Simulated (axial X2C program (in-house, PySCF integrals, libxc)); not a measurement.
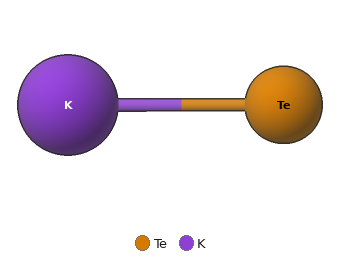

The molecule at the reference distance of 3.169 Å.

# Relativistic diatomic calculation for TeK

TeK, single determinant with Ω = 1/2 (not the lowest found). Computed at this level: PBE0, two-component X2C with atomic mean-field Coulomb and Gaunt terms, Te dyall-cv3z, K dyall-cv3z (cores contracted) (axial X2C program (in-house, PySCF integrals, libxc)).

## Input file
```
{"zs": [52, 19], "q": 0, "bas": ["dyall-cv3z", "dyall-cv3z"], "levels": ["PBE0", "HF", "TPSS"], "cc": true, "r0": 3.21, "thr": -1.0, "nmax": 90, "npts": 10, "nst": 2, "ntry": 6}
```

The line is the task of a batch: nuclear charges, charge, bases, the levels to run, a first guess of the distance and further settings. This report covers PBE0 with spin-orbit coupling. The log is that of the reference distance 3.169 Å.

The run was one of a batch that the task file lists, launched with:
```bash
python <driver script> task.json out
```

## Output
```
two-component X2C + atomic mean field  PBE0
basis functions 222  fitting functions 996  grid points 5809
iter        total energy     max residual
   1      -7392.578182600     7.23e-01
   2      -7392.624367717     1.20e-03
   3      -7392.624384921     1.05e-03
   4      -7392.624406680     2.32e-04
   5      -7392.624407294     1.35e-04
   6      -7392.624407817     1.13e-04
   7      -7392.624408314     6.37e-05
   8      -7392.624408599     4.76e-05
   9      -7392.624408660     1.95e-05
  10      -7392.624408665     7.50e-06
converged
one-electron -10474.72825972  Coulomb 3132.05819156  exact exchange -51.90585206  xc functional -158.87202045  nuclear repulsion 164.98172433  atomic mean-field constant -4.15819232
```

## The points of the curve

| R (Å) | E (hartree) | dipole (D; origin at the first atom, positive when the second is positive) | highest filled (eV) | lowest empty (eV) |
| --- | --- | --- | --- | --- |
| 2.757 | −7392.615145 | 9.17 | −4.64 | −2.73 |
| 2.884 | −7392.621047 | 9.65 | −4.49 | −2.70 |
| 2.979 | −7392.623455 | 10.01 | −4.38 | −2.66 |
| 3.074 | −7392.624478 | 10.38 | −4.29 | −2.61 |
| 3.169 | −7392.624409 | 10.75 | −4.21 | −2.56 |
| 3.280 | −7392.623254 | 11.20 | −4.12 | −2.50 |
| 3.391 | −7392.621255 | 11.65 | −4.04 | −2.44 |
| 3.533 | −7392.617822 | 12.23 | −3.94 | −2.37 |
| 3.708 | −7392.612851 | 12.95 | −3.83 | −2.29 |

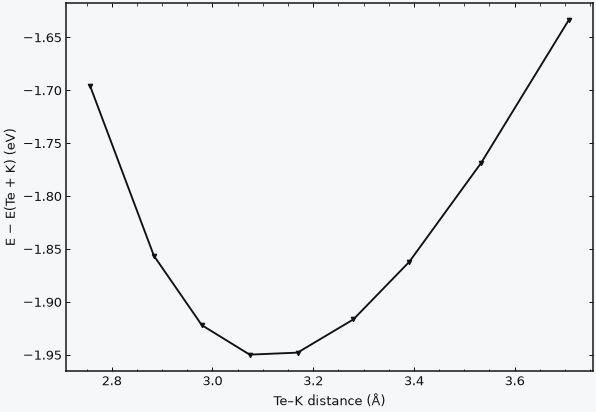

Energy at 9 bond lengths, for one set of occupations held fixed; the line joins the points. A polynomial of degree 6 through 9 points gives rₑ = 3.113 Å, ωₑ = 164.3 cm⁻¹, ωₑxₑ = 0.46 cm⁻¹ and Bₑ = 0.05802 cm⁻¹. The minimum lies 1.95 eV below Te + K, each computed as one determinant at the same level.

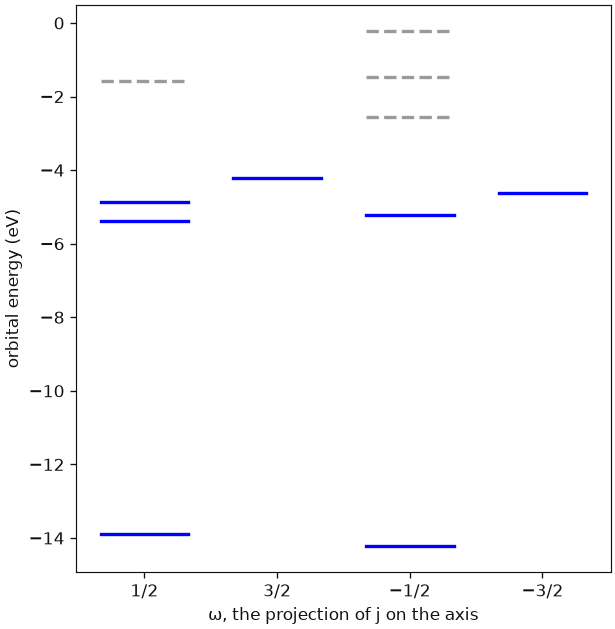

Orbital energies near the frontier at 3.17 Å, filled (solid) and empty (dashed). The highest filled spinor (3/2; 90 % Te p, 6 % K d) lies at −4.21 eV, the lowest empty one (−1/2; 81 % Te p, 10 % K s) at −2.56 eV.

## Summary

```
                 quantity                                                                 value
                  outcome                                                             converged
           bond length rₑ                                                               3.113 Å
                       ωₑ                                                            164.3 cm⁻¹
    energy at the minimum                                                   −7392.62457 hartree
depth below the fragments                                                               1.95 eV
                 hardware  1 thread of Arm Neoverse V1, 24 GiB of memory available, shared host
                wall time                                                                  10 s
              peak memory                                                                 1 GiB
```

## Remarks

To bear in mind: 9 of the 10 points asked for were kept.
